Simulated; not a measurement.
# SrWN2: a trial structure relaxed, part 3 of 3

Where does SrWN2 go from the start given, NaLi2N type (P6/mmm, No. 191)?

DFT PBE, scalar-relativistic, plane waves, PAW. Earlier steps stand in the parts before.

## (4) The relaxation

The input, input.yaml:

```yaml
crystal:
  lattice:
    - [3.7150535643, 0.0, 0.0]
    - [-1.8575267822, 3.2173307631, 0.0]
    - [0.0, 0.0, 6.4485367957]
  atoms:
    - { symbol: Sr, position: [0.0, 0.0, 0.5] }
    - { symbol: W, position: [0.0, 0.0, 0.0] }
    - { symbol: "N", position: [0.3333333333, 0.6666666667, 0.0] }
    - { symbol: "N", position: [0.6666666667, 0.3333333333, 0.0] }
basis:
  ecutwfc: 420
kpoints:
  mp_grid: { grid: [12, 12, 8] }
hamiltonian:
  xc: pbe
scf:
  occupations: { method: gaussian, width: 0.1 }
output:
  forces: true
  stress: true
  eigenvalues: true
relax:
  adjacent_minimum: "off"
  f_tol: 0.01
  max_steps: 80
  cell: { stress_tol: 0.05 }
```

Command:

```bash
> dft run input.yaml --threads 1 --pin off --max-ram 2560MiB --backend cpu --events-out ev --progress --plain --runs-dir out
```

Standard output:

```text
Warning: RAYON_NUM_THREADS=1 ignored (pool sized by the plan → 1); use --threads N
Engine: dft, aarch64-unknown-linux-gnu
Pseudopotentials: kind: paw
Pseudopotential: Sr, paw, valence charge 10, recommended cutoff 420 eV (normal), Sr.paw
Pseudopotential: W, paw, valence charge 14, recommended cutoff 420 eV (normal), W.paw
Pseudopotential: N, paw, valence charge 5, recommended cutoff 420 eV (normal), N.paw
Functional definition: PBE
  parameter kappa = 0.804
  parameter beta = 0.06672455060314922
  exchange = pbe_x(kappa = kappa, mu = beta*pi^2/3)
  correlation = pbe_c(beta = beta)
Crystal: 4 atoms, lattice volume = 77.076 Å³
Basis set: ecut = 420 eV, 1497 PW (Γ), exchange–correlation on 50×50×90 points (8 copies of the dense FFT grid, shifted against one another)
Bands: 21, of which v1, the nominal top of the filled ones, is band 17 counted from 1 (16 counted from 0)
Symmetry: 24 space group operations
Space group: P6/mmm (ITA 191), of the structure as read, at distance tolerance 4.3e-5 Å
k-points: 95 of 1152
Non-local potential: Sr, projectors of the file, l = 0: 3, l = 1: 2, l = 2: 2
Non-local potential: W, projectors of the file, l = 0: 3, l = 1: 2, l = 2: 2, l = 3: 1
Non-local potential: N, projectors of the file, l = 0: 2, l = 1: 2, l = 2: 1
PAW form: soft (Blöchl's): semilocal exchange-correlation on the pseudo side does not see the compensation charge
PAW one-centre angular grid: Sr, 110 points (default); XC on 64 Gauss nodes
PAW one-centre angular grid: W, 590 points (default); XC on 64 Gauss nodes
PAW one-centre angular grid: N, 110 points (default); XC on 64 Gauss nodes
Initial density: superposition of atomic densities (neutral atoms: chi_scale 0, normalization atom), corrected by the library's trained network
Initial wavefunctions: pseudopotential atomic-orbital guess
Functional: x = pbe(κ = 0.804, μ = 0.2195149727645171), c = pbe(β = 0.06672455060314922)
SCF iter   1: F=—  HF=-14692.996650 eV  |F-HF|=—  |Δ(HF+E_count)|=         —  Δρ=2.15e-2  dr2=1.81e0  ethr=1.77e-3  ⟨swp⟩=6.7  Hψ=11311  notcnv=0
preconditioner: auto → Kerker (q_TF=auto, 2.380 Å⁻¹)  [metal: Δε(μ)=0.016 eV  Ē_g=9.738 eV  σ=0.100 eV  W_gap=0.09  n_scr=22 (ndim 8)  ℏωp=20.7 eV  f_vac=0.000  D(μ)=3.22/eV (n_scr^D=22)]
SCF iter   2: F=—  HF=-14692.863094 eV  |F-HF|=—  |Δ(HF+E_count)|=   1.34e-1  Δρ=7.88e-3  dr2=3.03e-1  ethr=1.77e-3  ⟨swp⟩=1.3  Hψ=2794  notcnv=0  defer=7
SCF iter   3: F=—  HF=-14692.836639 eV  |F-HF|=—  |Δ(HF+E_count)|=   2.65e-2  Δρ=2.66e-3  dr2=6.13e-3  ethr=8.90e-4  ⟨swp⟩=1.5  Hψ=2114  notcnv=0  defer=16
SCF iter   4: F=—  HF=-14692.836690 eV  |F-HF|=—  |Δ(HF+E_count)|=   5.08e-5  Δρ=1.22e-3  dr2=1.56e-3  ethr=1.80e-5  ⟨swp⟩=2.7  Hψ=3798  notcnv=0  defer=15
SCF iter   5: F=—  HF=-14692.836643 eV  |F-HF|=—  |Δ(HF+E_count)|=   4.72e-5  Δρ=5.02e-4  dr2=1.98e-4  ethr=4.59e-6  ⟨swp⟩=1.7  Hψ=2053  notcnv=0  defer=15
SCF iter   6: F=—  HF=-14692.836696 eV  |F-HF|=—  |Δ(HF+E_count)|=   5.29e-5  Δρ=1.51e-4  dr2=2.32e-5  ethr=5.83e-7  ⟨swp⟩=2.1  Hψ=2521  notcnv=0  defer=15
SCF iter   7: F=—  HF=-14692.836710 eV  |F-HF|=—  |Δ(HF+E_count)|=   1.49e-5  Δρ=5.86e-5  dr2=8.06e-6  ethr=6.81e-8  ⟨swp⟩=2.1  Hψ=2568  notcnv=0  defer=14
SCF iter   8: F=—  HF=-14692.836710 eV  |F-HF|=—  |Δ(HF+E_count)|=   3.21e-7  Δρ=3.97e-5  dr2=2.73e-6  ethr=2.37e-8  ⟨swp⟩=1.6  Hψ=2147  notcnv=0  defer=14
SCF iter   9: F=—  HF=-14692.836710 eV  |F-HF|=—  |Δ(HF+E_count)|=   1.88e-7  Δρ=1.32e-5  dr2=3.14e-7  ethr=8.03e-9  ⟨swp⟩=1.0  Hψ=1981  notcnv=0  defer=14
SCF iter  10: F=-14692.836710 eV  HF=-14692.836710 eV  |F-HF|=5.15e-9  |Δ(HF+E_count)|=   2.52e-8  Δρ=2.20e-6  dr2=6.94e-9  ethr=2.94e-10  ⟨swp⟩=5.5  Hψ=7804  notcnv=0
SCF 1 converged in 10 iterations: F = -14692.836710 eV  dr2 = 6.94e-9
relax step   1: F+E_penalty+E_count = -14692.83670984 eV  Δ(F+E_penalty+E_count) = +0.000e0 eV  max|allowed force component| = 4.348e-16 eV/Å  Δτ_max = 0.0000 Å  P = +0.057 GPa  Ω = 77.076 Å³  (10 SCF iters, dr2 threshold 1.00e-7 eV, accepted)
Crystal: 4 atoms, lattice volume = 77.562 Å³
Basis set: ecut = 420 eV, 1533 PW (Γ), exchange–correlation on 50×50×90 points (8 copies of the dense FFT grid, shifted against one another)
Initial density: handed on by an earlier stage of this run
Initial wavefunctions: those handed on with the density
iter 1 solved again at ethr=2.60e-5 eV; its pass at ethr=3.10e-3 eV (dr2=8.84e-3 eV) is discarded
SCF iter   1: F=—  HF=-14692.838313 eV  |F-HF|=—  |Δ(HF+E_count)|=         —  Δρ=1.56e-3  dr2=8.79e-3  ethr=2.60e-5  ⟨swp⟩=1.7  Hψ=12197  notcnv=0
preconditioner: auto → Kerker (q_TF=auto, 2.378 Å⁻¹)  [metal: Δε(μ)=0.007 eV  Ē_g=9.840 eV  σ=0.100 eV  W_gap=0.04  n_scr=22 (ndim 8)  ℏωp=20.7 eV  f_vac=0.000  D(μ)=4.77/eV (n_scr^D=36)]
SCF iter   2: F=—  HF=-14692.837705 eV  |F-HF|=—  |Δ(HF+E_count)|=   6.09e-4  Δρ=5.88e-4  dr2=9.64e-4  ethr=2.59e-5  ⟨swp⟩=1.0  Hψ=1995  notcnv=0
SCF iter   3: F=—  HF=-14692.837600 eV  |F-HF|=—  |Δ(HF+E_count)|=   1.05e-4  Δρ=2.26e-4  dr2=6.18e-5  ethr=2.84e-6  ⟨swp⟩=1.0  Hψ=1995  notcnv=0
SCF iter   4: F=—  HF=-14692.837600 eV  |F-HF|=—  |Δ(HF+E_count)|=   1.50e-7  Δρ=6.06e-5  dr2=4.85e-6  ethr=1.82e-7  ⟨swp⟩=2.3  Hψ=3105  notcnv=0
iter 5 did not close the SCF: its close was put off for the readings that it lacked (scf_convergence_deferred on its scf_iter line)
SCF iter   5: F=-14692.837600 eV  HF=-14692.837600 eV  |F-HF|=3.96e-8  |Δ(HF+E_count)|=   1.42e-7  Δρ=1.97e-5  dr2=3.57e-7  ethr=1.43e-8  ⟨swp⟩=2.1  Hψ=2650  notcnv=0
SCF iter   6: F=-14692.837600 eV  HF=-14692.837600 eV  |F-HF|=5.27e-8  |Δ(HF+E_count)|=   5.74e-8  Δρ=7.31e-6  dr2=9.62e-8  ethr=1.05e-9  ⟨swp⟩=3.3  Hψ=7813  notcnv=0
SCF 2 converged in 6 iterations: F = -14692.837600 eV  dr2 = 9.62e-8
relax step   2: F+E_penalty+E_count = -14692.83759993 eV  Δ(F+E_penalty+E_count) = -8.901e-4 eV  max|allowed force component| = 4.441e-16 eV/Å  Δτ_max = 0.0000 Å  P = -0.078 GPa  Ω = 77.562 Å³  energy of the carried Pulay correction = -7.069e-4 eV  (6 SCF iters, dr2 threshold 4.00e-7 eV, accepted)
Crystal: 4 atoms, lattice volume = 77.574 Å³
iter 1 solved again at ethr=4.33e-6 eV; its pass at ethr=3.10e-3 eV (dr2=1.47e-3 eV) is discarded
SCF iter   1: F=—  HF=-14692.837770 eV  |F-HF|=—  |Δ(HF+E_count)|=         —  Δρ=5.69e-4  dr2=1.50e-3  ethr=4.33e-6  ⟨swp⟩=3.0  Hψ=11984  notcnv=0
preconditioner: auto → Kerker (q_TF=auto, 2.378 Å⁻¹)  [metal: Δε(μ)=0.008 eV  Ē_g=9.846 eV  σ=0.100 eV  W_gap=0.04  n_scr=22 (ndim 8)  ℏωp=20.7 eV  f_vac=0.000  D(μ)=4.78/eV (n_scr^D=36)]
SCF iter   2: F=—  HF=-14692.837671 eV  |F-HF|=—  |Δ(HF+E_count)|=   9.90e-5  Δρ=1.86e-4  dr2=1.40e-4  ethr=4.33e-6  ⟨swp⟩=1.0  Hψ=1995  notcnv=0
SCF iter   3: F=—  HF=-14692.837657 eV  |F-HF|=—  |Δ(HF+E_count)|=   1.43e-5  Δρ=7.52e-5  dr2=6.92e-6  ethr=4.11e-7  ⟨swp⟩=1.0  Hψ=1995  notcnv=0
SCF iter   4: F=—  HF=-14692.837659 eV  |F-HF|=—  |Δ(HF+E_count)|=   1.82e-6  Δρ=2.68e-5  dr2=1.04e-6  ethr=2.04e-8  ⟨swp⟩=2.4  Hψ=2787  notcnv=0
SCF iter   5: F=—  HF=-14692.837659 eV  |F-HF|=—  |Δ(HF+E_count)|=   7.54e-8  Δρ=8.39e-6  dr2=9.80e-8  ethr=3.05e-9  ⟨swp⟩=1.7  Hψ=2241  notcnv=0
SCF iter   6: F=-14692.837659 eV  HF=-14692.837659 eV  |F-HF|=6.91e-9  |Δ(HF+E_count)|=   6.72e-9  Δρ=3.45e-6  dr2=1.36e-8  ethr=2.03e-10  ⟨swp⟩=4.6  Hψ=7176  notcnv=0
SCF 3 converged in 6 iterations: F = -14692.837659 eV  dr2 = 1.36e-8
relax step   3: F+E_penalty+E_count = -14692.83765859 eV  Δ(F+E_penalty+E_count) = -5.866e-5 eV  max|allowed force component| = 3.701e-16 eV/Å  Δτ_max = 0.0000 Å  P = +0.040 GPa  Ω = 77.574 Å³  energy of the carried Pulay correction = -7.171e-4 eV  (6 SCF iters, dr2 threshold 6.91e-8 eV, accepted)
Crystal: 4 atoms, lattice volume = 77.603 Å³
iter 1 solved again at ethr=7.52e-8 eV; its pass at ethr=3.10e-3 eV (dr2=2.56e-5 eV) is discarded
SCF iter   1: F=—  HF=-14692.837613 eV  |F-HF|=—  |Δ(HF+E_count)|=         —  Δρ=6.94e-5  dr2=2.60e-5  ethr=7.52e-8  ⟨swp⟩=1.0  Hψ=10209  notcnv=0
preconditioner: auto → Kerker (q_TF=auto, 2.378 Å⁻¹)  [metal: Δε(μ)=0.006 eV  Ē_g=9.847 eV  σ=0.100 eV  W_gap=0.03  n_scr=22 (ndim 8)  ℏωp=20.7 eV  f_vac=0.000  D(μ)=4.81/eV (n_scr^D=36)]
SCF iter   2: F=—  HF=-14692.837620 eV  |F-HF|=—  |Δ(HF+E_count)|=   6.11e-6  Δρ=2.66e-5  dr2=2.59e-6  ethr=7.52e-8  ⟨swp⟩=1.0  Hψ=1995  notcnv=0
SCF iter   3: F=—  HF=-14692.837619 eV  |F-HF|=—  |Δ(HF+E_count)|=   9.51e-7  Δρ=1.07e-5  dr2=7.51e-8  ethr=7.62e-9  ⟨swp⟩=1.0  Hψ=1995  notcnv=0
iter 4 did not close the SCF: its close was put off for the readings that it lacked (scf_convergence_deferred on its scf_iter line)
SCF iter   4: F=-14692.837619 eV  HF=-14692.837619 eV  |F-HF|=6.80e-10  |Δ(HF+E_count)|=   1.17e-8  Δρ=2.12e-6  dr2=5.20e-9  ethr=2.21e-10  ⟨swp⟩=2.2  Hψ=2953  notcnv=0
iter 5 did not close the SCF: its close was put off for the readings that it lacked (scf_convergence_deferred on its scf_iter line)
SCF iter   5: F=-14692.837619 eV  HF=-14692.837619 eV  |F-HF|=2.07e-10  |Δ(HF+E_count)|=  7.31e-10  Δρ=5.84e-7  dr2=6.05e-10  ethr=1.53e-11  ⟨swp⟩=2.1  Hψ=3076  notcnv=0
SCF iter   6: F=-14692.837619 eV  HF=-14692.837619 eV  |F-HF|=1.82e-12  |Δ(HF+E_count)|=  6.00e-11  Δρ=1.67e-7  dr2=3.02e-11  ethr=1.78e-12  ⟨swp⟩=2.7  Hψ=5997  notcnv=0
SCF 4 converged in 6 iterations: F = -14692.837619 eV  dr2 = 3.02e-11
relax step   4: F+E_penalty+E_count = -14692.83761859 eV  Δ(F+E_penalty+E_count) = +4.001e-5 eV  max|allowed force component| = 2.961e-16 eV/Å  Δτ_max = 0.0000 Å  P = -0.002 GPa  Ω = 77.603 Å³  energy of the carried Pulay correction = -7.606e-4 eV  (6 SCF iters, dr2 threshold 7.38e-9 eV, accepted)
Initial wavefunctions: pseudopotential atomic-orbital guess (no wavefunctions were taken with the density)
iter 1 solved again at ethr=1.65e-6 eV; its pass at ethr=3.10e-3 eV (dr2=5.61e-4 eV) is discarded
SCF iter   1: F=—  HF=-14692.838459 eV  |F-HF|=—  |Δ(HF+E_count)|=         —  Δρ=5.79e-5  dr2=4.15e-7  ethr=1.65e-6  ⟨swp⟩=3.0  Hψ=16222  notcnv=0
eigensolver tolerance schedule: the retry pair's looser diagonalisation over-reported the residual by 1349.08 of it (diagonalisation noise at 2.55 of the residual, at the tolerance the schedule requests for it); recorded, not acted on — ethr = c·dr2/N_el stays at c = 1.0e-1
preconditioner: auto → Kerker (q_TF=auto, 2.378 Å⁻¹)  [metal: Δε(μ)=0.002 eV  Ē_g=9.849 eV  σ=0.100 eV  W_gap=0.01  n_scr=22 (ndim 8)  ℏωp=20.7 eV  f_vac=0.000  D(μ)=4.80/eV (n_scr^D=36)]
SCF iter   2: F=—  HF=-14692.838479 eV  |F-HF|=—  |Δ(HF+E_count)|=   2.04e-5  Δρ=2.89e-5  dr2=5.51e-8  ethr=1.22e-9  ⟨swp⟩=2.9  Hψ=4116  notcnv=0
SCF iter   3: F=—  HF=-14692.838484 eV  |F-HF|=—  |Δ(HF+E_count)|=   4.65e-6  Δρ=4.89e-6  dr2=2.12e-9  ethr=1.62e-10  ⟨swp⟩=2.0  Hψ=2854  notcnv=0
SCF iter   4: F=—  HF=-14692.838484 eV  |F-HF|=—  |Δ(HF+E_count)|=   1.11e-7  Δρ=6.16e-7  dr2=9.34e-11  ethr=6.23e-12  ⟨swp⟩=2.0  Hψ=2870  notcnv=0
iter 5 did not close the SCF: its close was put off for the readings that it lacked (scf_convergence_deferred on its scf_iter line)
SCF iter   5: F=-14692.838484 eV  HF=-14692.838484 eV  |F-HF|=1.27e-11  |Δ(HF+E_count)|=  4.75e-10  Δρ=1.14e-7  dr2=1.07e-11  ethr=1.00e-12  ⟨swp⟩=2.0  Hψ=2362  notcnv=0
SCF iter   6: F=-14692.838484 eV  HF=-14692.838484 eV  |F-HF|=1.82e-12  |Δ(HF+E_count)|=  1.46e-11  Δρ=3.28e-8  dr2=1.26e-12  ethr=1.00e-12  ⟨swp⟩=3.1  Hψ=7171  notcnv=0
SCF 5 converged in 6 iterations: F = -14692.838484 eV  dr2 = 1.26e-12
relax step   5: F+E_penalty+E_count = -14692.83848368 eV  Δ(F+E_penalty+E_count) = -8.651e-4 eV  max|allowed force component| = 4.441e-16 eV/Å  Δτ_max = 0.0000 Å  P = +0.014 GPa  Ω = 77.603 Å³  stress off target by 3.53e-2 GPa  SCF on the basis re-selected at this cell (its energy is not comparable with the rows above)  (6 SCF iters)
basis re-selected at this cell: Δ(F+E_penalty+E_count) = -8.651e-4 eV, ΔP = +0.016 GPa vs the last step (what re-selecting the basis moved, of the pressure what is left beyond the Pulay correction that the steps carried, after the strain that the cell walked since its last selection, with what the two solves' SCF thresholds leave and, on support functions, any second-order correction that the steps lacked; it is no measure of the basis error at this ecutwfc). This SCF's stress stands 3.53e-2 GPa from its target on what of the cell is left free (relax.cell.stress_tol is 5.00e-2 GPa) and its largest allowed force component is 4.44e-16 eV/Å (relax.f_tol is 1.00e-2 eV/Å): within both
SCF converged after 6 iterations
Free energy (F): -14692.838484 eV
Harris-Foulkes:  -14692.838484 eV  (|F-HF|=1.82e-12)
Internal energy: -14692.814471 eV  (E = F + TS)
E sigma→0 (E₀):  -14692.826477 eV
Entropy (-TS):   -0.024013 eV (-6.003 meV/atom)
Fermi energy:    9.819054 eV
--- Per-component energies (eV) ---
  E_band       = -327.638794
  E_kinetic    = 943.315651
  E_local      = -2886.374015  (includes V_loc(G=0)·N_el)
  E_nonlocal   = 296.622015
  E_hartree    = 1033.417318
  E_xc         = -555.474972
  E_vxc        = -547.040571  (∫ρ·V_xc dr)
  E_paw        = -11509.491687  (= ΣΔE_a)
  E_vpaw       = -200.996631  (= ΣTr[D̂ρ^β])
  E_aug_tail   = 0.000142  (compensation charges beyond the density's cutoff)
  E_ewald      = -2014.828925
  E_smearing   = -0.024013  (= −TS)
  E_closure    = 0.000000  (closes the sum)
  Σ components = -14692.838484   (vs F -14692.838484, Δ=0.00e0)
--- Forces (eV/Å), atoms counted from 1 ---
  atom   1  Sr    -0.00000000     0.00000000     0.00000000
  atom   2  W     -0.00000000     0.00000000     0.00000000
  atom   3  N     -0.00000000     0.00000000     0.00000000
  atom   4  N     -0.00000000    -0.00000000    -0.00000000
  max |Σ_I F_I| component: 3.70e-16 eV/Å
--- Stress (GPa, compression-positive) ---
        0.002615      -0.000000       0.000000
       -0.000000       0.002615      -0.000000
        0.000000      -0.000000       0.035340
  P = ⅓ Tr σ = 0.0135 GPa (0.135 kbar)
--- Band table (eV; the first three rows and the last of 95) ---
  k-point 0: bands = ["-64.5552", "-28.7633", "-28.7633", "-28.7325", "-26.4175", "-8.3509", "-8.2372", "-8.2372", "-7.1126", "-0.9250", "2.5361", "2.5361", "5.2635", "6.5316", "8.7506", "10.0253", "10.0668", "10.0668", "10.3461", "10.3461", "12.6638"]
  k-point 1: bands = ["-64.5552", "-28.7633", "-28.7633", "-28.7327", "-26.4171", "-8.3571", "-8.2372", "-8.2372", "-7.1075", "-0.9249", "2.5362", "2.5362", "5.1572", "6.7382", "8.7548", "10.0245", "10.0827", "10.0827", "10.3445", "10.3445", "12.6588"]
  k-point 2: bands = ["-64.5552", "-28.7633", "-28.7633", "-28.7331", "-26.4163", "-8.3721", "-8.2373", "-8.2373", "-7.0954", "-0.9249", "2.5363", "2.5363", "4.9692", "7.2108", "8.7362", "10.0214", "10.1228", "10.1228", "10.3391", "10.3391", "12.6470"]
  k-point 94: bands = ["-64.5527", "-28.8375", "-28.8375", "-28.7250", "-26.3479", "-8.6452", "-8.6452", "-8.2646", "-4.2812", "-4.2812", "2.4664", "5.9657", "5.9657", "7.2585", "7.2585", "9.3626", "11.3329", "11.3329", "11.6930", "11.7812", "11.7812"]
--- Relaxed structure (4 steps of the walk, 4 accepted, 1 SCFs on fresh bases) ---
  F+E_penalty+E_count = -14692.83848368 eV   max|allowed force component| = 4.441e-16 eV/Å   (the final SCF, on the basis selected at the relaxed cell)
  cell:  # Å, volume = 77.6029 Å³
    - [3.7108240926979623, 2.8834521424066388e-11, 1.7876386252192995e-33]
    - [-1.8554120463739527, 3.213667933237359, -8.998859908963844e-34]
    - [3.1029575355046895e-33, -1.21595200999449e-35, 6.507388218021069]
  atoms:
    - { symbol: Sr, position: [-7.49011476726253e-35, -2.394444446282123e-34, 0.49999999999999994] }
    - { symbol: W, position: [5.500099463021577e-35, 1.1972222231394865e-34, 1.0295115178936058e-84] }
    - { symbol: N, position: [0.33333333333333326, 0.6666666666666666, 4.927909934232486e-51] }
    - { symbol: N, position: [0.6666666666666666, 0.3333333333333332, 2.1382117680737565e-50] }
```

Run time: 50 s. Hardware: 1 thread of Arm Neoverse V1, shared host; peak memory 0.43 GiB.

Relaxation path:

| step | energy from step 1 (eV/cell) | largest force component (eV/Å) | pressure (GPa) | volume (Å³) |
| --- | --- | --- | --- | --- |
| 1 | 0.0000 | 0.0000 | 0.06 | 77.08 |
| 2 | -0.0009 | 0.0000 | -0.08 | 77.56 |
| 3 | -0.0009 | 0.0000 | 0.04 | 77.57 |
| 4 | -0.0009 | 0.0000 | 0.00 | 77.60 |
| 5 | -0.0018 | 0.0000 | 0.01 | 77.60 |

Step 1 is the start. Step 5 repeats the geometry before it on a plane-wave basis chosen anew for that cell, so its energy need not be comparable with the rows above.

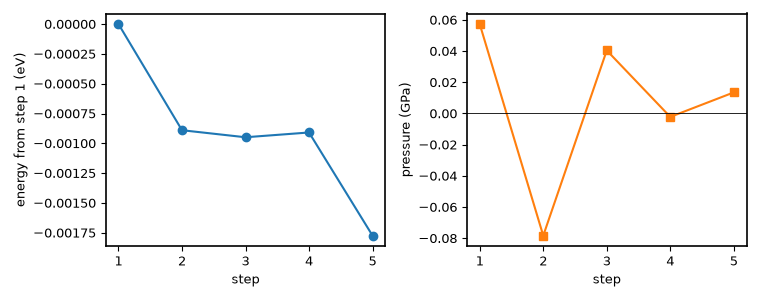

Energy and pressure along the relaxation.

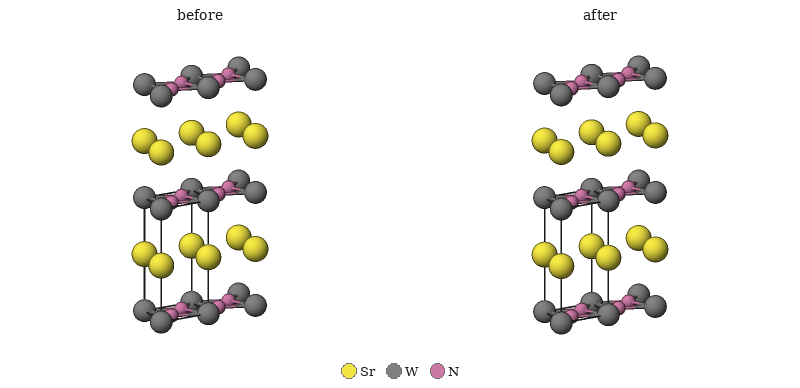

Before and after, at one scale. The change is too small to see at this scale.

|  | before | after | change |
| --- | --- | --- | --- |
| a (Å) | 3.715 | 3.711 | -0.1 % |
| b (Å) | 3.715 | 3.711 | -0.1 % |
| c (Å) | 6.449 | 6.507 | +0.9 % |
| volume (Å³/atom) | 19.27 | 19.40 | +0.7 % |
| shortest distance (Å) | 2.145 | 2.142 | -0.1 % |
| space group (0.01 Å) | P6/mmm | P6/mmm | same |

Forces and stress were held to the start's 24 operations: a distortion of lower symmetry was not tested.

## (5) Changing settings: ecutwfc 40.4 Ry, xc lda

The input, input.yaml:

```yaml
crystal:
  lattice:
    - [3.7108240927, 0.0, 0.0]
    - [-1.8554120464, 3.2136679332, 0.0]
    - [0.0, 0.0, 6.507388218]
  atoms:
    - { symbol: Sr, position: [0.0, 0.0, 0.5] }
    - { symbol: W, position: [0.0, 0.0, 0.0] }
    - { symbol: "N", position: [0.3333333333, 0.6666666667, 0.0] }
    - { symbol: "N", position: [0.6666666667, 0.3333333333, 0.0] }
basis:
  ecutwfc: "40.4 Ry"
kpoints:
  mp_grid: { grid: [12, 12, 8] }
hamiltonian:
  xc: lda
scf:
  occupations: { method: gaussian, width: 0.1 }
output:
  forces: true
  eigenvalues: true
  stress: true
```

Command:

```bash
> dft run input.yaml --threads 1 --pin off --max-ram 2560MiB --backend cpu --events-out ev --progress --plain --runs-dir out
```

Standard output (excerpt; [...] marks lines left out):

```text
Warning: RAYON_NUM_THREADS=1 ignored (pool sized by the plan → 1); use --threads N
[...]
[... 4 set-up lines as earlier in the session ...]
Functional definition: SPW92
[...]
Crystal: 4 atoms, lattice volume = 77.603 Å³
[...]
--- Stress (GPa, compression-positive) ---
       -7.890558       0.000000       0.000000
        0.000000      -7.890558       0.000000
        0.000000       0.000000      -3.514009
  P = ⅓ Tr σ = -6.4317 GPa (-64.317 kbar)
--- Band table (eV; the first three rows and the last of 95) ---
  k-point 0: bands = ["-64.8222", "-29.0253", "-29.0253", "-28.9674", "-26.6411", "-8.5896", "-8.4712", "-8.4712", "-7.2442", "-0.9184", "2.1794", "2.1794", "4.9305", "6.1962", "8.4522", "9.6942", "9.6942", "9.7025", "10.0171", "10.0171", "12.2981"]
[...]
```

Wall time 19 s (1 thread of Arm Neoverse V1, shared host); peak memory 0.46 GiB.

| run | ending | energy change | pressure (GPa) | gap (eV) | force (eV/Å) | cycles | time |
| --- | --- | --- | --- | --- | --- | --- | --- |
| step 4 | converged | - | 0.0 | 0.00 | 0.00 | - | 50 s |
| variant | converged | not comparable | -6.4 | 0.00 | 0.00 | 9 | 19 s |

A change of functional puts the total energy on another scale; the pressure goes from 0.0 to -6.4 GPa. The cutoff changed too.

## (6) Results

The summary covers parts 1 to 3. Changes of volume or cell count from the first structure of part 1.

Formation energies count from the elements, computed with the same settings in runs not shown here.

| quantity | value |
| --- | --- |
| cell | a = 3.711 Å, b = 3.711 Å, c = 6.507 Å, α = 90.00°, β = 90.00°, γ = 120.00° |
| space group | P6/mmm (No. 191) |
| volume | 19.40 Å³/atom |
| gap on the mesh | none (metal) |
| formation energy from the elements | +1.061 eV/atom |

**Reading.** The space group stayed P6/mmm, and from the first guess the volume went from 15.53 to 19.40 Å³/atom. The formation energy of +1.06 eV/atom is positive, so the elements lie lower than this structure; another structure of the compound can lie lower. The runs treat W without spin-orbit coupling.
